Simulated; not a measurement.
## Scatterers in a linear C chain

Wanted: T(E), conductance and thermopower of the chain with each of a few defects.

Program: an electronic-structure code. Level of theory: DFT PBE, plane waves, PAW; relaxation of a chain's period, in the first sound run; inputs show where later runs differ. Results are calculated unless marked as measured.

**1. Starting point**

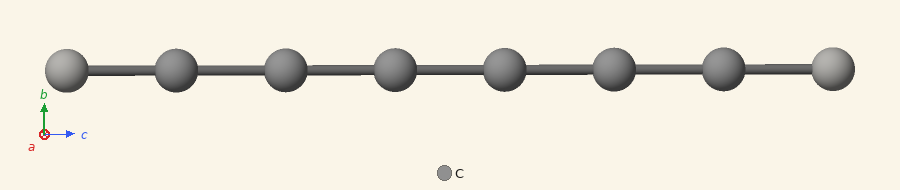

Start, viewed from the side, with the c axis across the page; carbon grey. 1×1×5 cells are drawn. Some periodic images of atoms are drawn too.

The cell holds 1 atom: 1 C. Cell: a = 7.500 Å, b = 7.500 Å, c = 1.414 Å, α = 90.0°, β = 90.0°, γ = 90.0°. Vacuum lies along a and b. The structure's axis is c.

**2. Relaxing the period**

Band widths follow the bond lengths, so the chain is relaxed first. The atoms and the third cell vector are free; the box across stays fixed as vacuum. Moments are seeded so that a magnetic state can form if it lies lower. A Fermi-Dirac smearing is set since the result may be a metal. The pressure printed is a third of the stress's trace over the whole box, vacuum included; only the stress along the axis is relaxed.

Contents of input.yaml:

```yaml
crystal:
  lattice:
    - [7.5, 0.0, 0.0]
    - [0.0, 7.5, 0.0]
    - [0.0, 0.0, 1.4136]
  atoms:
    - { symbol: C, position: [0.5, 0.5, 0.0], spin: 0.3 }
magnetization:
  spin_polarized: true
kpoints:
  mp_grid: { grid: [1, 1, 57] }
scf:
  occupations: { method: fermi_dirac, width: 0.05 }
hamiltonian:
  xc: pbe
relax:
  cell: { fix: [a, b, alpha, beta, gamma] }
  max_steps: 60
```

The run is started by

```bash
> dft run input.yaml --threads 4 --pin off --max-ram 8192MiB --backend cpu --events-out ev --progress --plain --runs-dir out
```

Numbers of over 12 decimals in the logs are rounded to 6 here.

Log:

```text
Engine: dft, aarch64-unknown-linux-gnu
Pseudopotentials: kind: paw
Pseudopotential: C, paw, valence charge 4, recommended cutoff 420 eV (normal), C.paw
Functional definition: PBE
  parameter kappa = 0.804
  parameter beta = 0.066725
  exchange = pbe_x(kappa = kappa, mu = beta*pi^2/3)
  correlation = pbe_c(beta = beta)
Crystal: 1 atoms, lattice volume = 79.515 Å³
Basis set: ecut = 420 eV, 1581 PW (Γ), exchange–correlation on 108×108×20 points (8 copies of the dense FFT grid, shifted against one another)
Bands: 7, of which v1, the nominal top of the filled ones, is band 2 counted from 1 (1 counted from 0)
Symmetry: 16 space group operations
Space group: P4/mmm (ITA 123), of the structure as read, at distance tolerance 4.3e-5 Å
Magnetic group: BNS 123.339 (UNI 999), of the structure as read, at distance tolerance 4.3e-5 Å
k-points: 29 of 57
Non-local potential: C, projectors of the file, l = 0: 2, l = 1: 2, l = 2: 1
PAW form: soft (Blöchl's): semilocal exchange-correlation on the pseudo side does not see the compensation charge
PAW one-centre angular grid: C, 110 points (default); XC on 64 Gauss nodes
Initial density: superposition of atomic densities (neutral atoms: chi_scale 0, normalization atom)
Starting moments: Σ|m| = 0.3 μB on 1 of 1 site
Initial wavefunctions: pseudopotential atomic-orbital guess
Functional: x = pbe(κ = 0.804, μ = 0.219515), c = pbe(β = 0.066725)
SCF iter   1: F=—  HF=-249.711465 eV  |F-HF|=—  |Δ(HF+E_count)|=         —  Δρ=2.01e-2 (↑1.34e-2 ↓2.01e-2)  dr2=7.48e-1  dr2_m=2.95e-2  M=0.041 μB ∫|m|=0.043 μB  β_m=0.30  ethr=3.10e-3  ⟨swp⟩=6.2  Hψ=3228  notcnv=0
preconditioner: auto → none  [insulator: Δε(μ)=0.434 eV  Ē_g=16.226 eV  σ=0.050 eV  W_gap=0.55  n_scr=8 (ndim 8)  ℏωp=7.2 eV  f_vac=0.680  D(μ)=0.41/eV (n_scr^D=4)  ε∞_Penn≈1.2]
SCF iter   2: F=—  HF=-249.503551 eV  |F-HF|=—  |Δ(HF+E_count)|=   2.08e-1  Δρ=1.22e-2 (↑8.33e-3 ↓1.22e-2)  dr2=2.18e-1  dr2_m=1.57e-2  M=0.036 μB ∫|m|=0.037 μB  β_m=0.30  ethr=3.10e-3  ⟨swp⟩=2.9  Hψ=1193  notcnv=0  defer=30
SCF iter   3: F=—  HF=-249.434977 eV  |F-HF|=—  |Δ(HF+E_count)|=   6.86e-2  Δρ=4.55e-3 (↑4.55e-3 ↓3.76e-3)  dr2=8.30e-3  dr2_m=7.98e-3  M=0.034 μB ∫|m|=0.035 μB  β_m=0.30  ethr=3.10e-3  ⟨swp⟩=2.1  Hψ=727  notcnv=0  defer=30
SCF iter   4: F=—  HF=-249.438199 eV  |F-HF|=—  |Δ(HF+E_count)|=   3.22e-3  Δρ=2.61e-3 (↑2.15e-3 ↓2.61e-3)  dr2=5.02e-4  dr2_m=4.05e-3  M=0.032 μB ∫|m|=0.033 μB  β_m=0.30  ethr=2.07e-4  ⟨swp⟩=2.7  Hψ=694  notcnv=0  defer=43
SCF iter   5: F=—  HF=-249.439758 eV  |F-HF|=—  |Δ(HF+E_count)|=   1.56e-3  Δρ=1.74e-3 (↑1.74e-3 ↓1.72e-3)  dr2=5.59e-6  dr2_m=2.18e-3  M=0.030 μB ∫|m|=0.030 μB  β_m=0.30  ethr=1.26e-5  ⟨swp⟩=2.6  Hψ=577  notcnv=0  defer=43
SCF iter   6: F=—  HF=-249.440697 eV  |F-HF|=—  |Δ(HF+E_count)|=   9.39e-4  Δρ=1.31e-3 (↑1.29e-3 ↓1.31e-3)  dr2=6.82e-7  dr2_m=1.23e-3  M=0.027 μB ∫|m|=0.027 μB  β_m=0.30  ethr=1.40e-7  ⟨swp⟩=2.2  Hψ=710  notcnv=0  defer=42
SCF iter   7: F=—  HF=-249.441223 eV  |F-HF|=—  |Δ(HF+E_count)|=   5.27e-4  Δρ=9.98e-4 (↑9.98e-4 ↓9.97e-4)  dr2=1.62e-9  dr2_m=7.25e-4  M=0.023 μB ∫|m|=0.023 μB  β_m=0.30  ethr=1.70e-8  ⟨swp⟩=2.2  Hψ=511  notcnv=0  defer=42
Mixer restart at iter 7: flushing history
spin-set hold released at iteration 7 (site moments contracting): the magnetisation degrees of freedom join the quasi-Newton model from the next iteration; the mixer history was flushed
SCF iter   8: F=—  HF=-249.441537 eV  |F-HF|=—  |Δ(HF+E_count)|=   3.14e-4  Δρ=7.80e-4 (↑7.80e-4 ↓7.80e-4)  dr2=9.77e-10  dr2_m=4.44e-4  M=0.020 μB ∫|m|=0.020 μB  β_m=0.60  ethr=4.06e-11  ⟨swp⟩=3.6  Hψ=679  notcnv=0  defer=42
SCF iter   9: F=—  HF=-249.442087 eV  |F-HF|=—  |Δ(HF+E_count)|=   5.49e-4  Δρ=1.73e-4 (↑1.73e-4 ↓1.73e-4)  dr2=1.52e-10  dr2_m=2.18e-5  M=0.006 μB ∫|m|=0.006 μB  β_m=0.82  ethr=2.44e-11  ⟨swp⟩=4.2  Hψ=749  notcnv=0  defer=42
SCF iter  10: F=—  HF=-249.442121 eV  |F-HF|=—  |Δ(HF+E_count)|=   3.42e-5  Δρ=3.46e-5 (↑3.45e-5 ↓3.46e-5)  dr2=1.79e-10  dr2_m=8.69e-7  M=0.001 μB ∫|m|=0.001 μB  β_m=0.91  ethr=3.80e-12  ⟨swp⟩=4.6  Hψ=781  notcnv=0  defer=42
SCF iter  11: F=—  HF=-249.442122 eV  |F-HF|=—  |Δ(HF+E_count)|=   1.49e-6  Δρ=3.13e-6 (↑3.13e-6 ↓2.80e-6)  dr2=1.87e-10  dr2_m=6.39e-9  M=-0.000 μB ∫|m|=0.000 μB  β_m=0.96  ethr=3.80e-12  ⟨swp⟩=4.6  Hψ=972  notcnv=0
SCF iter  12: F=—  HF=-249.442122 eV  |F-HF|=—  |Δ(HF+E_count)|=   8.73e-9  Δρ=4.54e-7 (↑4.54e-7 ↓2.68e-7)  dr2=1.49e-10  dr2_m=7.64e-11  M=0.000 μB ∫|m|=0.000 μB  β_m=0.79  ethr=3.80e-12  ⟨swp⟩=3.0  Hψ=799  notcnv=0
SCF iter  13: F=—  HF=-249.442122 eV  |F-HF|=—  |Δ(HF+E_count)|=  5.48e-11  Δρ=1.67e-7 (↑1.63e-7 ↓1.67e-7)  dr2=2.23e-14  dr2_m=1.99e-11  M=0.000 μB ∫|m|=0.000 μB  β_m=0.82  ethr=3.72e-12  ⟨swp⟩=2.0  Hψ=681  notcnv=0
SCF iter  14: F=-249.442122 eV  HF=-249.442122 eV  |F-HF|=1.14e-13  |Δ(HF+E_count)|=  4.10e-11  Δρ=1.78e-8 (↑1.78e-8 ↓1.70e-8)  dr2=6.87e-15  dr2_m=2.18e-13  M=0.000 μB ∫|m|=0.000 μB  ethr=1.00e-12  ⟨swp⟩=2.0  Hψ=677  notcnv=0
WARN: the starting moments were not kept: the SCF closed with an absolute magnetisation of 7.0e-7 μB, where they sum to 0.3 μB in size (1 site). That is at most 0.1 of that sum. Measured as dr2_m measures the in/out step, that magnetisation stands 2.4e-13 eV from none, at or under the dr2_threshold of 1.0e-7 eV: it is no larger than a step whose dr2_m would equal this threshold. The system may hold no moment; this SC [...]
SCF 1 converged in 14 iterations: F = -249.442122 eV  dr2 = 6.87e-15
  greatest PAW one-centre occupation: 0.628 electrons in one spin orbital (limit 2), on the C atom at site 0 (counted from 0), in its partial waves of l = 0
relax step   1: F+E_penalty+E_count = -249.44212248 eV  Δ(F+E_penalty+E_count) = +0.000e0 eV  max|allowed force component| = 0.000e0 eV/Å  Δτ_max = 0.0000 Å  P = -6.616 GPa  Ω = 79.515 Å³  fix = [a, b, alpha, beta, gamma]  reactions: a +0.018, b +0.018 GPa  (14 SCF iters, dr2 threshold 1.00e-7 eV, accepted)
Crystal: 1 atoms, lattice volume = 75.639 Å³
Basis set: ecut = 420 eV, 1501 PW (Γ), exchange–correlation on 108×108×20 points (8 copies of the dense FFT grid, shifted against one another)
Initial density: handed on by an earlier stage of this run
Starting moments: Σ|m| = 0.3 μB on 1 of 1 site; this step starts from the density that it was given
Initial wavefunctions: those handed on with the density
iter 1 solved again at ethr=1.73e-3 eV; its pass at ethr=3.10e-3 eV (dr2=6.93e-2 eV) is discarded
[...]
SCF iter   6: F=-249.958714 eV  HF=-249.958714 eV  |F-HF|=1.22e-8  |Δ(HF+E_count)|=   4.55e-7  Δρ=4.52e-6 (↑4.50e-6 ↓4.52e-6)  dr2=1.76e-9  dr2_m=1.19e-8  M=0.000 μB ∫|m|=0.000 μB  β_m=0.96  ethr=2.14e-10  ⟨swp⟩=4.3  Hψ=956  notcnv=0
iter 7 did not close the SCF: its close was put off for a magnetic moment that had not settled (scf_convergence_deferred on its scf_iter line)
SCF iter   7: F=-249.958714 eV  HF=-249.958714 eV  |F-HF|=1.73e-11  |Δ(HF+E_count)|=   2.41e-8  Δρ=3.48e-7 (↑3.48e-7 ↓3.05e-7)  dr2=7.00e-11  dr2_m=3.65e-11  M=0.000 μB ∫|m|=0.000 μB  β_m=0.93  ethr=4.40e-11  ⟨swp⟩=1.5  Hψ=1160  notcnv=0
SCF iter   8: F=-249.958714 eV  HF=-249.958714 eV  |F-HF|=5.12e-13  |Δ(HF+E_count)|=  5.72e-11  Δρ=3.46e-8 (↑3.46e-8 ↓2.84e-8)  dr2=3.75e-13  dr2_m=4.71e-13  M=0.000 μB ∫|m|=0.000 μB  ethr=1.75e-12  ⟨swp⟩=1.0  Hψ=1104  notcnv=0
the starting moments were not kept: the SCF closed with an absolute magnetisation of 4.9e-7 μB, where they sum to 0.3 μB in size (1 site). That is at most 0.1 of that sum. Measured as dr2_m measures the in/out step, that magnetisation stands 1.4e-13 eV from none, at or under the dr2_threshold of 1.0e-7 eV: it is no larger than a step whose dr2_m would equal this threshold.
SCF 3 converged in 8 iterations: F = -249.958714 eV  dr2 = 3.75e-13
  greatest PAW one-centre occupation: 0.697 electrons in one spin orbital (limit 2), on the C atom at site 0 (counted from 0), in its partial waves of l = 0
relax step   3: F+E_penalty+E_count = -249.95871386 eV  Δ(F+E_penalty+E_count) = -1.302e-1 eV  max|allowed force component| = 0.000e0 eV/Å  Δτ_max = 0.0000 Å  P = +0.530 GPa  Ω = 71.762 Å³  energy of the carried Pulay correction = +2.330e-3 eV  fix = [a, b, alpha, beta, gamma]  reactions: a +0.033, b +0.033 GPa  (8 SCF iters, dr2 threshold 1.00e-7 eV, accepted)
[...]
relax step   4: F+E_penalty+E_count = -249.96041454 eV  Δ(F+E_penalty+E_count) = -1.701e-3 eV  max|allowed force component| = 0.000e0 eV/Å  Δτ_max = 0.0000 Å  P = +0.009 GPa  Ω = 72.160 Å³  energy of the carried Pulay correction = +2.201e-3 eV  fix = [a, b, alpha, beta, gamma]  reactions: a +0.033, b +0.033 GPa  (7 SCF iters, dr2 threshold 1.00e-7 eV, accepted)
[...]
relax step   5: F+E_penalty+E_count = -249.95914738 eV  Δ(F+E_penalty+E_count) = +1.267e-3 eV  max|allowed force component| = 0.000e0 eV/Å  Δτ_max = 0.0000 Å  P = -0.015 GPa  Ω = 72.160 Å³  fix = [a, b, alpha, beta, gamma]  reactions: a +0.013, b +0.013 GPa  stress off target by 7.21e-2 GPa on what of the cell is left free  SCF on the basis re-selected at this cell (its energy is not comparable with the rows above)  (5 SCF iters)
[...]
relax step   6: F+E_penalty+E_count = -249.95915804 eV  Δ(F+E_penalty+E_count) = -1.065e-5 eV  max|allowed force component| = 0.000e0 eV/Å  Δτ_max = 0.0000 Å  P = +0.008 GPa  Ω = 72.141 Å³  energy of the carried Pulay correction = +6.447e-6 eV  fix = [a, b, alpha, beta, gamma]  reactions: a +0.013, b +0.013 GPa  (6 SCF iters, dr2 threshold 1.30e-8 eV, accepted)
iter 1 solved again at ethr=7.34e-8 eV; its pass at ethr=3.10e-3 eV (dr2=2.94e-6 eV) is discarded
SCF iter   1: F=—  HF=-249.959146 eV  |F-HF|=—  |Δ(HF+E_count)|=         —  Δρ=7.31e-7 (↑7.31e-7 ↓7.31e-7)  dr2=1.34e-10  dr2_m=2.74e-13  M=0.000 μB ∫|m|=0.000 μB  β_m=0.30  ethr=7.34e-8  ⟨swp⟩=3.3  Hψ=4434  notcnv=0
eigensolver tolerance schedule: the retry pair's looser diagonalisation over-reported the residual by 21861.63 of it (diagonalisation noise at 1.07 of the residual, at the tolerance the schedule requests for it); recorded, not acted on — ethr = c·dr2/N_el stays at c = 1.0e-1
preconditioner: auto → none  [insulator: Δε(μ)=0.742 eV  Ē_g=19.161 eV  σ=0.050 eV  W_gap=0.75  n_scr=12 (ndim 8)  ℏωp=8.7 eV  f_vac=0.734  D(μ)=0.53/eV (n_scr^D=4)  ε∞_Penn≈1.2]
SCF iter   2: F=—  HF=-249.959146 eV  |F-HF|=—  |Δ(HF+E_count)|=   2.72e-8  Δρ=4.96e-7 (↑4.95e-7 ↓4.96e-7)  dr2=6.30e-11  dr2_m=9.57e-14  M=0.000 μB ∫|m|=0.000 μB  β_m=0.58  ethr=3.36e-12  ⟨swp⟩=3.1  Hψ=625  notcnv=0
SCF iter   3: F=—  HF=-249.959146 eV  |F-HF|=—  |Δ(HF+E_count)|=  2.38e-10  Δρ=1.14e-7 (↑1.07e-7 ↓1.14e-7)  dr2=1.54e-11  dr2_m=5.39e-14  M=0.000 μB ∫|m|=0.000 μB  β_m=0.49  ethr=1.58e-12  ⟨swp⟩=2.3  Hψ=522  notcnv=0
SCF iter   4: F=-249.959146 eV  HF=-249.959146 eV  |F-HF|=1.82e-12  |Δ(HF+E_count)|=  3.33e-12  Δρ=4.51e-8 (↑3.69e-8 ↓4.51e-8)  dr2=3.86e-12  dr2_m=3.41e-14  M=0.000 μB ∫|m|=0.000 μB  ethr=1.00e-12  ⟨swp⟩=4.8  Hψ=1007  notcnv=0
the starting moments were not kept: the SCF closed with an absolute magnetisation of 1.8e-7 μB, where they sum to 0.3 μB in size (1 site). That is at most 0.1 of that sum. Measured as dr2_m measures the in/out step, that magnetisation stands 2.2e-14 eV from none, at or under the dr2_threshold of 1.0e-11 eV: it is no larger than a step whose dr2_m would equal this threshold.
SCF 7 converged in 4 iterations: F = -249.959146 eV  dr2 = 3.86e-12
relax step   7: F+E_penalty+E_count = -249.95914607 eV  Δ(F+E_penalty+E_count) = +1.196e-5 eV  max|allowed force component| = 0.000e0 eV/Å  Δτ_max = 0.0000 Å  P = +0.008 GPa  Ω = 72.141 Å³  fix = [a, b, alpha, beta, gamma]  reactions: a +0.013, b +0.013 GPa  stress off target by 1.21e-3 GPa on what of the cell is left free  SCF on the basis re-selected at this cell (its energy is not comparable with the rows above)  (4 SCF iters)
basis re-selected at this cell: Δ(F+E_penalty+E_count) = +1.196e-5 eV, ΔP = +0.000 GPa vs the last step (what re-selecting the basis moved, of the pressure what is left beyond the Pulay correction that the steps carried, after the strain that the cell walked since its last selection, with what the two solves' SCF thresholds leave and, on support functions, any second-order correction that the steps lacked; it is no measure of the basis error at this ecutwfc). This SCF's stress stands 1.21e-3 GPa from its target on what of the cell is left free (relax.cell.stress_tol is 5.00e-2 GPa) and its largest allowed force component is 0.00e0 eV/Å (relax.f_tol is 1.00e-2 eV/Å): [rest of the remark cut]
SCF converged after 4 iterations
Magnetization: 0.0000 μB (2.0000 up, 2.0000 down)
Absolute magnetization: 0.0000 μB (∫|ρ↑−ρ↓|, with the PAW one-centre terms)
Spin contamination: 0.0000 ħ² per cell (⟨S²⟩ above its minimum at these occupations)
Per-site moments (μB) at R_I (Å): [(6.321165474888179e-8, 0.529038)]
Free energy (F): -249.959146 eV
Harris-Foulkes:  -249.959146 eV  (|F-HF|=1.82e-12)
Internal energy: -249.955200 eV  (E = F + TS)
E sigma→0 (E₀):  -249.957173 eV
Entropy (-TS):   -0.003946 eV (-3.946 meV/atom)
Fermi energy:    -3.929300 eV
--- Per-component energies (eV) ---
  E_band       = -48.247190
  E_kinetic    = 88.451185
  E_local      = -462.316646  (includes V_loc(G=0)·N_el)
  E_nonlocal   = 27.911891
  E_hartree    = 181.071619
  E_xc         = -46.660843
  E_vxc        = -57.552397  (∫ρ·V_xc dr)
  E_paw        = -99.421736  (= ΣΔE_a)
  E_vpaw       = -6.884434  (= ΣTr[D̂ρ^β])
  E_aug_tail   = 0.000008  (compensation charges beyond the density's cutoff)
  E_ewald      = 61.009323
  E_smearing   = -0.003946  (= −TS)
  E_closure    = 0.000000  (closes the sum)
  Σ components = -249.959146   (vs F -249.959146, Δ=0.00e0)
--- Forces (eV/Å), atoms counted from 1 ---
  atom   1  C      0.00000000    -0.00000000     0.00000000
  max |Σ_I F_I| component: 1.10e-29 eV/Å
--- Stress (GPa, compression-positive) ---
        0.013066       0.000000       0.000000
        0.000000       0.013066       0.000000
        0.000000       0.000000      -0.001206
  P = ⅓ Tr σ = 0.0083 GPa (0.083 kbar)
--- Relaxed structure (5 steps of the walk, 5 accepted, 2 SCFs on fresh bases) ---
  F+E_penalty+E_count = -249.95914607 eV   max|allowed force component| = 0.000e0 eV/Å   (the final SCF, on the basis selected at the relaxed cell)
  cell:  # Å, volume = 72.1415 Å³
    - [7.5, 0.0, 0.0]
    - [0.0, 7.5, 0.0]
    - [0.0, 0.0, 1.282516]
  atoms:
    - { symbol: C, position: [0.5, 0.5, 0.0] }
```

It took 7 s on 4 threads of Arm Neoverse V1, shared host; peak memory 0.32 GiB.

The steps of the relaxation:

```tsv
step	energy less that of the first step (eV)	largest force component (eV/Å)	pressure (GPa)	volume (Å³)
1	0.0000	0.0000	-6.62	79.52
2	-0.3864	0.0000	-3.76	75.64
3	-0.5166	0.0000	0.53	71.76
4	-0.5183	0.0000	0.01	72.16
5*	-0.5170	0.0000	-0.02	72.16
6	-0.5170	0.0000	0.01	72.14
7*	-0.5170	0.0000	0.01	72.14
```

Relaxation steps marked * repeat the geometry before them on a plane-wave basis chosen anew for their cell, so energy and pressure can jump there.

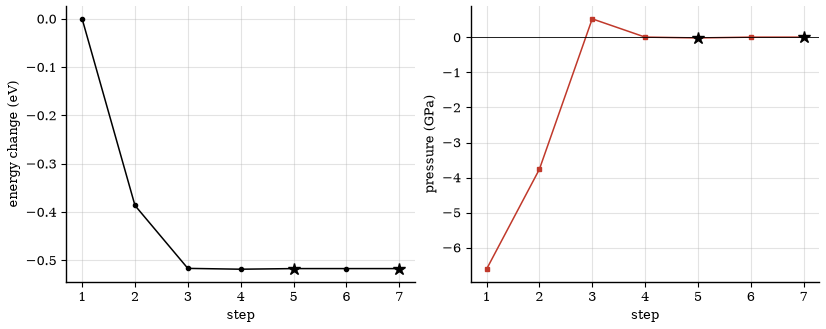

Energy and pressure along the relaxation. Stars mark steps on a basis chosen anew.

```tsv
cell as run	before	after	change
c (Å)	1.414	1.283	-9.3 %
```

Final coordinates:

```cif
data_structure
_symmetry_space_group_name_H-M 'P 1'
_symmetry_Int_Tables_number 1
_cell_length_a 7.5000
_cell_length_b 7.5000
_cell_length_c 1.2825
_cell_angle_alpha 90.000
_cell_angle_beta 90.000
_cell_angle_gamma 90.000
_cell_volume 72.14
loop_
_atom_site_label
_atom_site_type_symbol
_atom_site_fract_x
_atom_site_fract_y
_atom_site_fract_z
_atom_site_occupancy
C1 C 0.50000 0.50000 0.00000 1
```

This step gave:

```
energy at zero smearing    : -249.9572 eV
cell length along the wire : 1.283 Å
```

The cell's length comes to 1.283 Å with no moment.

(Continued in part 2 of 5.)

[Logs are printed without paths, hosts, clocks, repeated set-up lines and the standing remarks that a program may print on its own settings, such as how far it seeks lower states.]

[Hosts, paths, dates, database ids (printed as entryN), source tags and the programs' standing remarks are cut or masked in the printed files.]
